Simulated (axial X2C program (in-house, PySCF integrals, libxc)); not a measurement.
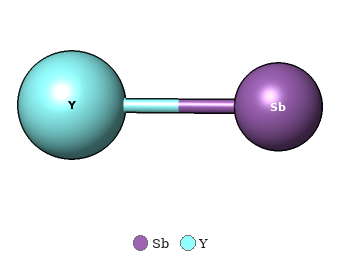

Fig. 1: The molecule at the reference distance of 2.752 Å.

# Relativistic diatomic calculation for SbY

SbY, single determinant with Ω = 2. Level asked for: HF, two-component X2C with atomic mean-field Coulomb and Gaunt terms, Sb dyall-cv3z, Y dyall-cv3z (cores contracted) (axial X2C program (in-house, PySCF integrals, libxc)).

## Input
```
{"zs": [51, 39], "q": 0, "bas": ["dyall-cv3z", "dyall-cv3z"], "levels": ["PBE0", "HF", "PBE50"], "cc": true, "r0": 3.03, "thr": -1.0, "nmax": 90, "npts": 10, "nst": 2, "ntry": 6}
```

The line is the task of a batch: nuclear charges, charge, bases, the levels to run, a first guess of the distance and further settings. This report covers HF with spin-orbit coupling. The log is that of the reference distance 2.752 Å.

Launched within a batch (the task file carries these settings):
```bash
python <driver script> task.json out
```

## The program's output
```
two-component X2C + atomic mean field  HF
basis functions 285  fitting functions 1386  grid points 5803
iter        total energy     max residual
   1      -9856.972097283     3.86e-01
   2      -9857.008182300     8.25e-03
   3      -9857.010573372     3.68e-02
   4      -9857.011494862     6.19e-03
   5      -9857.011750787     5.61e-03
   6      -9857.011879848     4.44e-03
   7      -9857.011967013     1.11e-03
   8      -9857.012042363     1.73e-03
   9      -9857.012088762     2.09e-03
  10      -9857.012119154     9.62e-04
  11      -9857.012144169     5.65e-04
  12      -9857.012167511     1.27e-03
  13      -9857.012185903     1.18e-03
  14      -9857.012199350     4.62e-04
  15      -9857.012208396     2.96e-04
  16      -9857.012213977     5.43e-04
  17      -9857.012217582     3.82e-04
  18      -9857.012219684     1.50e-04
  19      -9857.012221046     1.87e-04
  20      -9857.012221878     2.14e-04
  21      -9857.012222286     9.09e-05
  22      -9857.012222507     4.78e-05
  23      -9857.012222699     1.04e-04
  24      -9857.012222860     1.01e-04
  25      -9857.012222941     4.01e-05
  26      -9857.012222965     7.56e-06
  27      -9857.012222972     1.41e-05
  28      -9857.012222975     9.26e-06
  29      -9857.012222977     3.13e-06
  30      -9857.012222978     3.86e-06
  31      -9857.012222978     2.60e-06
converged
one-electron -14329.88960625  Coulomb 4373.35839762  exact exchange -277.70669498  xc functional 0.00000000  nuclear repulsion 382.46129089  atomic mean-field constant -5.23561025
correlated 8  virtual 370  natural virtual 90  E(MP2) -0.144524051  MP2 remainder -0.005331960
iter   CCSD correlation   residual
   1     -0.148727134   1.45e-01
   2     -0.153935079   7.34e-02
   3     -0.156416693   3.92e-02
   4     -0.156795177   1.98e-02
   5     -0.157046340   1.07e-02
   6     -0.157153112   6.19e-03
   7     -0.157184172   3.05e-03
   8     -0.157221062   1.62e-03
   9     -0.157215820   8.75e-04
  10     -0.157221560   4.77e-04
  11     -0.157216100   2.70e-04
  12     -0.157216637   1.66e-04
  13     -0.157216486   9.15e-05
  14     -0.157216148   5.41e-05
  15     -0.157216228   2.95e-05
  16     -0.157216047   1.65e-05
  17     -0.157215884   1.07e-05
  18     -0.157215780   7.10e-06
  19     -0.157215644   4.23e-06
  20     -0.157215646   2.45e-06
(T) -0.012388984182356611  T1 0.0675  D1 0.1246  max T2 0.066
```

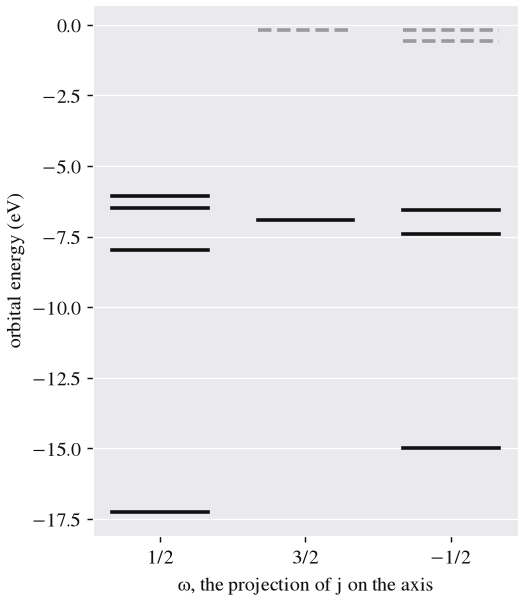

Fig. 2: Orbital energies near the frontier at 2.75 Å, filled (solid) and empty (dashed). The highest filled spinor (1/2; 52 % Sb p, 31 % Y d) lies at −6.07 eV, the lowest empty one (−1/2; 56 % Y s, 29 % Y p) at −0.57 eV.

## Outcome

- outcome: not converged in a step after the SCF shown
- hardware: 1 thread of INTEL XEON PLATINUM @ 2.30GHz (Emerald Rapids), 24 GiB of memory available, shared host
- wall time: 18 s
- peak memory: 0.74 GiB

## Diagnosis

The SCF whose log is shown converged, but a later step did not. The run therefore gave no full result. Hartree–Fock lacks correlation, so it usually binds too weakly.
